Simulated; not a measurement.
**Co2Sn: a trial structure relaxed**

The task: take a trial cell of Co2Sn to zero force and stress.

Computed with an electronic-structure code (DFT PBE, scalar-relativistic, plane waves, PAW, unless a step's input says otherwise).

## (1) The structure to begin with

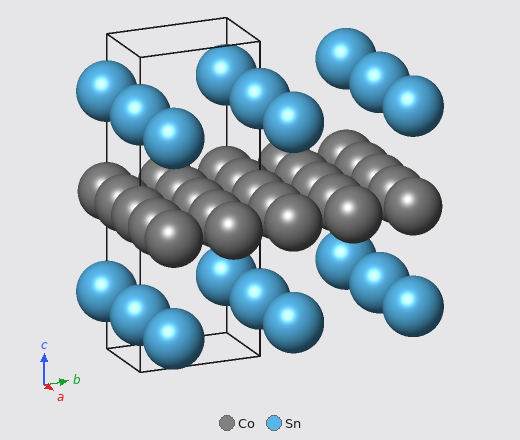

The starting structure, seen slightly off an axis (cobalt grey, tin blue). 2×2×1 cells are drawn. Atoms on the faces are drawn again on the opposite ones.

As a file:

```cif
data_structure
_symmetry_space_group_name_H-M 'P6/mmm'
_symmetry_Int_Tables_number 191
_cell_length_a 4.0112
_cell_length_b 4.0112
_cell_length_c 7.9357
_cell_angle_alpha 90.000
_cell_angle_beta 90.000
_cell_angle_gamma 120.000
_cell_volume 110.58
loop_
_atom_site_label
_atom_site_type_symbol
_atom_site_symmetry_multiplicity
_atom_site_Wyckoff_symbol
_atom_site_fract_x
_atom_site_fract_y
_atom_site_fract_z
_atom_site_occupancy
Co1 Co 3 g 0.50000 0.00000 0.50000 1
Co2 Co 1 b 0.00000 0.00000 0.50000 1
Sn1 Sn 2 e 0.00000 0.00000 0.18189 1
```

The cell is invented: random cell by space group and Wyckoff sites (P6/mmm, No. 191). Lengths come from tabulated atomic sizes and are only a guess.

## (2) The guess as it stands, on a coarse mesh

Input file input.yaml:

```yaml
crystal:
  lattice:
    - [4.01124173, 0.0, 0.0]
    - [-2.00562087, 3.47383724, 0.0]
    - [0.0, 0.0, 7.93572956]
  atoms:
    - { symbol: Co, position: [0.5, 0.0, 0.5], spin: 3.0 }
    - { symbol: Co, position: [0.0, 0.5, 0.5], spin: 3.0 }
    - { symbol: Co, position: [0.5, 0.5, 0.5], spin: 3.0 }
    - { symbol: Co, position: [0.0, 0.0, 0.5], spin: 3.0 }
    - { symbol: Sn, position: [0.0, 0.0, 0.18189258] }
    - { symbol: Sn, position: [0.0, 0.0, 0.81810742] }
basis:
  ecutwfc: 420
kpoints:
  mp_grid: { grid: [6, 6, 2] }
hamiltonian:
  xc: pbe
scf:
  occupations: { method: gaussian, width: 0.1 }
  lower_state_search: "off"
output:
  forces: true
  stress: true
  eigenvalues: true
  populations: true
magnetization:
  spin_polarized: true
```

Started as:

```
$ dft run input.yaml --threads 1 --pin off --max-ram 2560MiB --backend cpu --events-out ev --progress --plain --runs-dir out
```

What it wrote (excerpt; [...] marks lines left out):

```text
Warning: RAYON_NUM_THREADS=1 ignored (pool sized by the plan → 1); use --threads N
[...]
Pseudopotentials: kind: paw
Pseudopotential: Co, paw, valence charge 17, recommended cutoff 420 eV (normal), Co.paw
Pseudopotential: Sn, paw, valence charge 14, recommended cutoff 420 eV (normal), Sn.paw
Functional definition: PBE
[...]
Crystal: 6 atoms, lattice volume = 110.580 Å³
Basis set: ecut = 420 eV, 2163 PW (Γ), exchange–correlation on 54×54×108 points (8 copies of the dense FFT grid, shifted against one another)
Bands: 65, of which v1, the nominal top of the filled ones, is band 48 counted from 1 (47 counted from 0)
Symmetry: 24 space group operations
Space group: P6/mmm (ITA 191), of the structure as read, at distance tolerance 4.8e-5 Å
[...]
  atom   3  Co     0.00000000    -0.00000000     0.00000000
  atom   4  Co     0.00000000     0.00000000     0.00000000
  atom   5  Sn    -0.00000000    -0.00000000     0.94522885
  atom   6  Sn     0.00000000     0.00000000    -0.94522885
[...]
--- Stress (GPa, compression-positive) ---
       73.121210       0.000000      -0.000000
        0.000000      73.121210      -0.000000
       -0.000000      -0.000000       6.471466
  P = ⅓ Tr σ = 50.9046 GPa (509.046 kbar)
--- Band table (eV; the first three rows and the last of 28) ---
[...]
--- Löwdin populations: 6 sites ---
  site symbol       q [e]    m [muB]
     0     Co     16.8173     0.9308
     1     Co     16.8173     0.9308
     2     Co     16.8173     0.9308
     3     Co     16.8575     0.7077
     4     Sn     14.0362     0.0622
     5     Sn     14.0362     0.0622
  spilling = 0.006439 (of n_electrons = 96.000000)
```

It took 25 s on 1 thread of Arm Neoverse V1, shared host; peak memory 0.47 GiB.

Site by site:

```
atom  moment in the atom's sphere (μB)  Löwdin electrons
 Co1                              0.91             16.82
 Co2                              0.91             16.82
 Co3                              0.91             16.82
 Co4                              0.70             16.86
 Sn5                              0.01             14.04
 Sn6                              0.01             14.04
```

The Löwdin counts miss 0.62 of the 96 electrons, which the atomic orbitals do not span, so they are no charges.

From the probe: pressure 50.9 GPa, largest force 0.95 eV/Å, gap on this mesh none (metal). A guess like this is first relaxed loosely on the coarse mesh.

[end of part 1 of 4]
